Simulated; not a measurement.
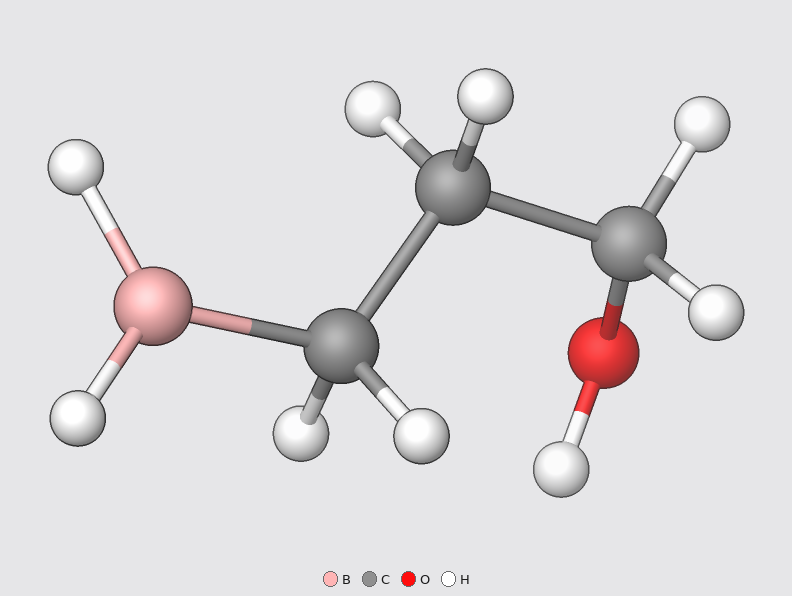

The picture shows the input geometry.

The calculation was set up as follows.

```yaml
crystal:
  periodic: [false, false, false]
  atoms:
    - {symbol: B, position_ang: [-0.967059, 0.715030, 1.929204]}
    - {symbol: C, position_ang: [-0.711979, 0.184627, 0.496970]}
    - {symbol: C, position_ang: [0.687031, -0.304391, 0.145519]}
    - {symbol: C, position_ang: [0.843564, -0.712519, -1.307590]}
    - {symbol: O, position_ang: [0.621340, 0.350211, -2.212105]}
    - {symbol: H, position_ang: [-0.059246, 1.066954, 2.629172]}
    - {symbol: H, position_ang: [-2.087045, 0.842478, 2.335432]}
    - {symbol: H, position_ang: [-1.483424, -0.531423, 0.184430]}
    - {symbol: H, position_ang: [-0.944405, 1.098463, -0.089406]}
    - {symbol: H, position_ang: [0.943395, -1.167721, 0.770208]}
    - {symbol: H, position_ang: [1.417484, 0.476909, 0.378200]}
    - {symbol: H, position_ang: [0.176522, -1.558210, -1.531578]}
    - {symbol: H, position_ang: [1.866151, -1.050153, -1.492228]}
    - {symbol: H, position_ang: [-0.315330, 0.560544, -2.207530]}
basis:
  gaussian: {orbitals: "6-31G*"}
hamiltonian: {xc: {name: revPBE}}
md: {timestep: 1 fs, n_steps: 50, ensemble: nve, temperature: 1500, initial_velocities: maxwell_boltzmann, seed: 478}
```

It was started with:

```sh
dft run in.yaml --threads 4 --pin off --events-out ev --progress --plain --max-ram 10444MiB
```

What the program printed (its end):

```
mean field -5976.71385407 eV, -219.6401829747 hartree, gradient 2.4e-5 eV, S^2 0.000000; 1 other end points of the search recorded, 0 dependent functions left out
the calculation of the forces begins
reference -5976.71388870 eV, -219.6401842475 hartree; 20, 20 occupied and 73, 73 virtual orbitals, 1181 factors
md step    50: t =    50.00 fs  T =   658.6 K  F+E_penalty+E_count = -5976.71385407 eV  E_kin = 1.021580 eV  conserved = -5975.69227371 eV  (47 SCF iters)
Total energy: -5976.71388870 eV, -219.6401842475 hartree
Atom 0 at    -1.033350     0.733508     1.918089 Å, force     0.522653     0.084734     2.506126 eV/Å
Atom 1 at    -0.612482     0.387771     0.490316 Å, force     2.888092     3.704993    -0.865853 eV/Å
Atom 2 at     0.687494    -0.386800     0.123074 Å, force     1.679802    -1.134214     1.552170 eV/Å
Atom 3 at     1.076859    -0.723961    -1.404746 Å, force    -0.852156     0.795967     1.768582 eV/Å
Atom 4 at     0.313713     0.272537    -2.091981 Å, force     1.622613     0.444281    -2.324511 eV/Å
Atom 5 at    -0.795073     0.123843     3.021914 Å, force     0.136958     0.158651    -1.383017 eV/Å
Atom 6 at    -1.770388     1.652720     2.175088 Å, force    -0.306696     0.103814    -0.407132 eV/Å
Atom 7 at    -1.296383    -0.334783     0.475523 Å, force    -4.065685    -3.930923    -0.418132 eV/Å
Atom 8 at    -1.059915     1.151421    -0.193731 Å, force     0.963214    -0.277186    -0.081850 eV/Å
Atom 9 at     0.546020    -1.291581     0.782565 Å, force     0.378228    -0.081640    -0.828347 eV/Å
Atom 10 at     1.646183     0.018374     0.614816 Å, force    -1.217476     0.266435    -0.662745 eV/Å
Atom 11 at     0.772134    -1.734504    -1.786338 Å, force     0.356387     0.169968     0.492614 eV/Å
Atom 12 at     2.197679    -0.554884    -1.491585 Å, force    -0.854137    -0.387471    -0.137048 eV/Å
Atom 13 at     0.896480     0.439613    -2.904565 Å, force    -1.251796     0.082591     0.789142 eV/Å
Dipole moment:     0.294373    -0.184280    -0.362799 e Å
```

Self-consistency was reached.

The run behind this (14 atoms in its input) needed 25 s on 4 threads of Intel Xeon 6975P-C. The host was shared, so the time is rough. The program was a development build.
